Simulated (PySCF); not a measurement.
# Run report: PH₃, frequency calculation

System: PH₃.
Method: RKS PBE0-D4/def2-TZVP, density fitting (PySCF 2.14.0).

The geometry comes from this level: PBE0-D4/def2-TZVP.

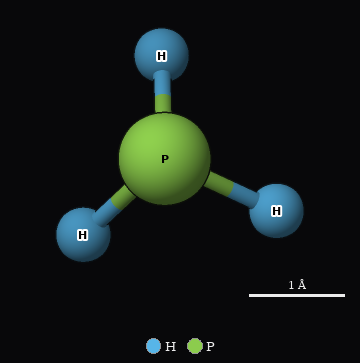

The structure (ball-and-stick view, seen on its broad side). Bond lengths as drawn: H–P 1.42 Å.

The input:
```python
import json, numpy as np
from pyscf import gto, scf, dft, mp, cc
EV, BOHR = 27.211386245988, 0.529177210903
mol = gto.M(atom="""
H 0.005581 0.976642 -1.940026
P -1.016479 0.011149 -1.741919
H -1.779102 0.479834 -2.844061
H -1.714078 0.827784 -0.813223
""", basis="def2-tzvp", charge=0, spin=0, max_memory=8670, verbose=0)
def mean_field(mol, dm=None):
    mf = dft.RKS(mol, xc="pbe0").density_fit()
    mf.conv_tol = 1e-9; mf.grids.level = 4
    mf.kernel(dm0=dm)
    if not mf.converged: mf = mf.newton().run(mf.mo_coeff, mf.mo_occ)
    assert mf.converged
    return mf
def d4(mol):
    from pyscf.dispersion.dftd4 import DFTD4Dispersion
    real = gto.M(atom=[(mol.atom_pure_symbol(i), mol.atom_coord(i)) for i in range(4)], unit='B', charge=mol.charge, spin=None, basis='def2-svp', verbose=0)
    r = DFTD4Dispersion(real, xc="pbe0", atm=True).get_dispersion(grad=True); return r["energy"], r["gradient"]
def energy_and_gradient(mol, dm=None):
    mf = mean_field(mol, dm); e, g = d4(mol)
    return mf, (mf.e_tot + e) * EV, (mf.nuc_grad_method().kernel()[:4] + g) * EV / BOHR
out = {}
from pyscf.hessian import thermo
mf = mean_field(mol); n = mol.natm; h = mf.Hessian().kernel(); x0 = mol.atom_coords()
for i in range(n):
    for a in range(3):
        g = []
        for s in (1, -1):
            x = x0.copy(); x[i, a] += s * 0.005; g.append(d4(mol.set_geom_(x, unit='B', inplace=False))[1])
        h[i, :, a, :] += (g[0] - g[1]) / 0.01
for i in range(n): h[i, i] -= h[i].sum(0)  # translational sum rule: the analytic Hessian lacks the grid's response
w = thermo.harmonic_analysis(mol, h, imaginary_freq=False)['freq_wavenumber']; r = w[w > 0] * 1.239842e-4; T = [298.15, 498.15, 698.15, 898.15]
print("Vibrations: " + " ".join(f"{a:.2f}" for a in w) + f" cm⁻¹, zero-point energy {r.sum() / 2:.6f} eV")
A = [r.sum() / 2 + 8.617333e-5 * t * np.log(1 - np.exp(-r / 8.617333e-5 / t)).sum() for t in T]
out.update(energy=(mf.e_tot + d4(mol)[0]) * EV, converged=True, hessian=(h.transpose(0, 2, 1, 3).reshape(3 * n, -1) * EV / BOHR**2).round(5).tolist(), temperatures=T, free_energy=A)
out['s2'] = mf.spin_square()[0]; out['nelec'] = mol.nelec
print(f"Total energy {out['energy']:.6f} eV, <S^2> {out['s2']:.4f}")
json.dump(out, open("out.json", "w"), default=float)
```

Machine: 4 threads of Arm Neoverse V2, 23 GiB of memory available, shared host.

Launch command:
```bash
OMP_NUM_THREADS=4 python run.py
```

What the program printed:
```
Vibrations: 1003.89 1134.15 1134.19 2410.29 2422.29 2422.42 cm⁻¹, zero-point energy 0.652604 eV
Total energy -9333.966652 eV, <S^2> 0.0000
```

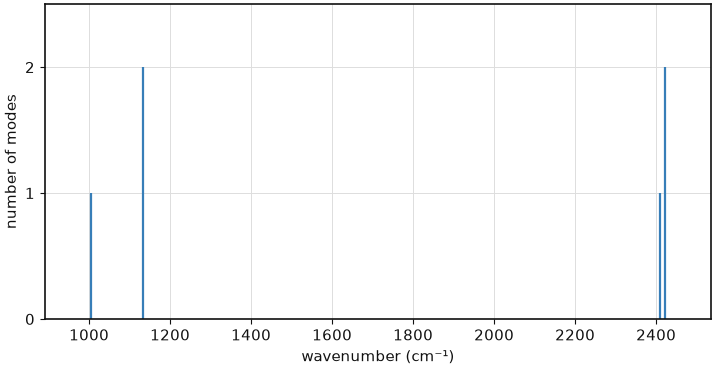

Harmonic vibrational wavenumbers from the force constants; neighbouring modes closer than 6 cm⁻¹ are counted in one stick. 6 modes from 1004 to 2422 cm⁻¹, none imaginary.

Results in brief:

| quantity | value |
| --- | --- |
| outcome | converged |
| total energy | −9333.9667 eV |
| wall time | 6.4 s (CPU time 21 s) |
| peak memory | 0.77 GiB |
